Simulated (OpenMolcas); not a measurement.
**C6H5 (SMILES [c]1ccccc1): a chain of runs**

We compute a single-point energy (UHF/STO-3G), then the excited states (CASSCF(5,5)/STO-3G), then the excited states (CASPT2(5,5)/STO-3G) of C6H5. 

Program for the calculation: OpenMolcas 26.06.

1 further run of the same task is left out (set aside as unsound or not needed).

## (1) The system as given

The species is C6H5 (11 atoms), meant as a doublet with charge 0. SMILES: `[c]1ccccc1`. Geometry: relaxed at GFN2-xTB.

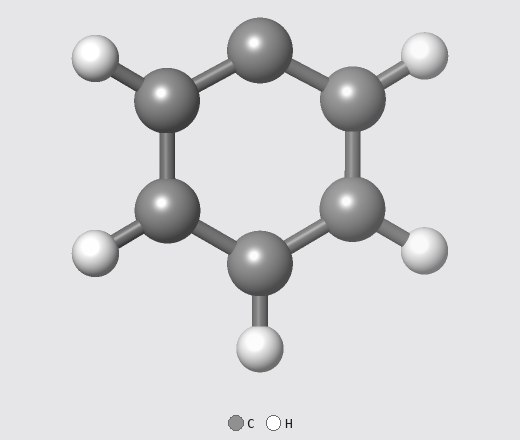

The structure, seen from a chosen angle (carbon grey, hydrogen white).

## (2) The energy at UHF/STO-3G (RICD fitting, scramble 0.25) (run 1)

Input file input.xyz:

```xyz
11

C     -0.263160    -0.812310    -1.298120
C      0.238090    -1.486710    -0.224680
C      0.472410    -0.752750     0.937320
C      0.195950     0.602970     0.962840
C     -0.312380     1.244280    -0.153060
C     -0.550350     0.520110    -1.320430
H      0.449240    -2.545060    -0.256410
H      0.867880    -1.249860     1.812030
H      0.377090     1.167330     1.866590
H     -0.527700     2.303120    -0.128630
H     -0.947070     1.008880    -2.197460
```

Input file step1.input:

```
&GATEWAY
  Coord=input.xyz
  Basis=STO-3G
  Group=NoSym
  RICD

&SEWARD

&SCF
  UHF
  Spin=2
  Scramble=0.25
  PrOrbitals=0
```

Started as:

```
$ export MOLCAS_MEM=1860
$ pymolcas step1.input > step1.log
```

Log:

```text
--- Start Module: gateway ---
[...]
--- Stop Module: gateway /rc=_RC_ALL_IS_WELL_ ---
--- Start Module: seward ---
[...]
      Basis functions           35
--- Stop Module: seward /rc=_RC_ALL_IS_WELL_ ---
--- Start Module: scf ---
[...]
       Convergence after  25 Iterations
[...]
::    Total SCF energy                               -227.2517619718
[...]
      Total spin, S                                     0.9052009038
[...]
      Total electronic charge=   41.000000
      Total            charge=   -0.000000
[...]
      Dipole Moment (debye):
      Origin of the operator (angstrom)=   -0.0313   -0.0977   -0.1564
                   X=  4.0070E-02               Y=  1.2838E-01               Z=  2.0660E-01           Total=  2.4652E-01
      Quadrupole Moment (debye*angstrom):
[...]
--- Stop Module: scf /rc=_RC_ALL_IS_WELL_ ---
[...]
```

Wall time 1.6 s (1 thread of Intel Xeon 6975P-C (Granite Rapids), shared host); peak memory 0.082 GiB.

## (3) The excited states at CASSCF(5,5)/STO-3G (RICD fitting, 3 states averaged) (run 2)

input.xyz is that of step 2.

Input file step2.input:

```
>>> EXPORT MOLCAS_PRINT=2

&gateway
 coord=input.xyz
 basis=STO-3G
 group=NoSym
 ricd

&seward

&rasscf
 fileorb=$CurrDir/step1.UnaOrb
 spin=2
 nactel=5 0 0
 inactive=18
 ras2=5
 ciroot=3 3 1
 orblisting=Nothing
 orbappear=Compact
```

Started as:

```
$ export MOLCAS_MEM=1860
$ pymolcas step2.input > step2.log
```

Log:

```text
[...]
      Basis functions           35
[...]
      Number of active orbitals                  5
[...]
      Spin quantum number                      0.5
[...]
      Active orbitals                            5
[...]
      Number of CSFs                            75
[...]
      Number of root(s) required                 3
[...]
      Convergence after 32 iterations
[...]
      printout of CI-coefficients larger than  0.05 for root  1
      energy=    -227.276978
      conf/sym  11111     Coeff  Weight
             1  22u00  -0.94657 0.89599
             6  2udu0   0.05158 0.00266
             7  2ud0u   0.09125 0.00833
             9  u2d0u  -0.07733 0.00598
            30  20u20  -0.14042 0.01972
            31  20udu  -0.05250 0.00276
[...]
      Natural orbitals and occupation numbers for root  1
      sym 1:   1.915913   1.894920   1.000000   0.105503   0.083664
      Natural orbitals and occupation numbers for root  2
      sym 1:   1.875327   1.042769   1.878497   0.120697   0.082710
      Natural orbitals and occupation numbers for root  3
      sym 1:   1.845615   1.033278   0.999998   0.967060   0.154049
      ************************************************************************************************************************
      *                                                    Final results                                                     *
[...]
::    RASSCF root number  1 Total energy:   -227.27697844
::    RASSCF root number  2 Total energy:   -227.10194232
::    RASSCF root number  3 Total energy:   -227.09277623
[...]
      Dipole Moment (debye):
      Origin of the operator (angstrom)=   -0.0313   -0.0977   -0.1564
                   X=  7.7869E-02               Y=  9.9532E-04               Z=  2.4239E-01           Total=  2.5459E-01
      Quadrupole Moment (debye*angstrom):
[...]
```

Wall time 3.6 s (1 thread of Intel Xeon 6975P-C (Granite Rapids), shared host); peak memory 0.082 GiB.

The roots found:

```csv
excited state,energy (eV)
1,4.763
2,5.012
```

## (4) The excited states at CASPT2(5,5)/STO-3G (RICD fitting, ipea shift 0.25 Eh, pt2 variant MS, 3 states averaged) (run 3)

input.xyz is that of step 3.

Input file step3.inp:

```
&gateway
  coord
  input.xyz
  basis
  STO-3G
  group
  NoSym
  ricd

&seward

&rasscf
  fileorb
  $CurrDir/step2.RasOrb
  spin
  2
  nactel
  5 0 0
  inactive
  18
  ras2
  5
  ciroot
  3 3 1
  orblisting
  Nothing
  orbappear
  Compact

&caspt2
  multistate
  all
  imaginary
  0.2

&rassi
  nrofjobiphs
  1 all
  iphnames
  JOBMIX
  ejob
```

Started as:

```
$ export MOLCAS_MEM=1860
$ pymolcas step3.inp > step3.log
```

Log:

```text
[...]
      Basis functions           35
[...]
      Number of active orbitals                  5
[...]
      Spin quantum number                      0.5
[...]
      Active orbitals                            5
[...]
      Number of CSFs                            75
[...]
      Number of root(s) required                 3
[...]
      Convergence after  4 iterations
[...]
      printout of CI-coefficients larger than  0.05 for root  1
      energy=    -227.276978
      conf/sym  11111     Coeff  Weight
             1  22u00  -0.94657 0.89599
             6  2udu0   0.05158 0.00266
             7  2ud0u   0.09125 0.00833
             9  u2d0u  -0.07733 0.00598
            30  20u20  -0.14042 0.01972
            31  20udu  -0.05250 0.00276
[...]
      Natural orbitals and occupation numbers for root  1
      sym 1:   1.915913   1.894920   1.000000   0.105503   0.083664
      Natural orbitals and occupation numbers for root  2
      sym 1:   1.875327   1.042769   1.878497   0.120697   0.082710
      Natural orbitals and occupation numbers for root  3
      sym 1:   1.845615   1.033278   0.999998   0.967060   0.154049
      ************************************************************************************************************************
      *                                                    Final results                                                     *
[...]
::    RASSCF root number  1 Total energy:   -227.27697843
::    RASSCF root number  2 Total energy:   -227.10194234
[...]
      Total electronic charge=   41.000000
      Total            charge=   -0.000000
[...]
::    MS-CASPT2 Root  3     Total energy:   -227.36607163
[...]
::    RASSI State    1     Total energy:    -227.55694523177357
::    RASSI State    2     Total energy:    -227.37831614417070
::    RASSI State    3     Total energy:    -227.36607163331513
[...]
```

It took 2 s on 1 thread of Intel Xeon 6975P-C (Granite Rapids), shared host; peak memory 0.082 GiB.

The roots found:

```
excited state  energy (eV)  strength
            1        4.861    0.0004
            2        5.194    0.0000
```

## (5) Summary of results

| quantity | value |
| --- | --- |
| run 1, UHF/STO-3G: total energy | -227.25176 Eh |
| run 1, UHF/STO-3G: dipole moment | 0.25 D |
| run 1, UHF/STO-3G: HOMO energy (highest over α and β) | -8.81 eV |
| run 1, UHF/STO-3G: LUMO energy (lowest over α and β) | 7.98 eV |
| run 1, UHF/STO-3G: ⟨S²⟩ | 1.725 |
| run 2, CASSCF(5,5)/STO-3G: energy of the lowest of 3 roots | -227.27698 Eh |
| run 2, CASSCF(5,5)/STO-3G: dipole moment (CASSCF density) | 0.19 D |
| run 2, CASSCF(5,5)/STO-3G: lowest excitation energy within this active space | 4.76 eV |
| run 3, CASPT2(5,5)/STO-3G: energy of the lowest of 3 roots | -227.55695 Eh |
| run 3, CASPT2(5,5)/STO-3G: dipole moment (CASSCF density) | 0.19 D |
| run 3, CASPT2(5,5)/STO-3G: lowest excitation energy within this active space | 4.86 eV |

What this shows: ⟨S²⟩ (run 1, UHF/STO-3G) is 1.72 where a pure doublet has 0.75: the reference is spin-contaminated. Mulliken charges (run 1, UHF/STO-3G) run from -0.08 on C2 to +0.07 on H7; they depend strongly on the basis. The orbitals (run 2, CASSCF(5,5)/STO-3G) are averaged over several states, so each root lies above its own optimum (it can stand above Hartree-Fock), and forces and dipoles share that bias. Excitation energies in a minimal basis are rough. The orbitals (run 3, CASPT2(5,5)/STO-3G) are averaged over several states, so each root lies above its own optimum (it can stand above Hartree-Fock), and forces and dipoles share that bias.
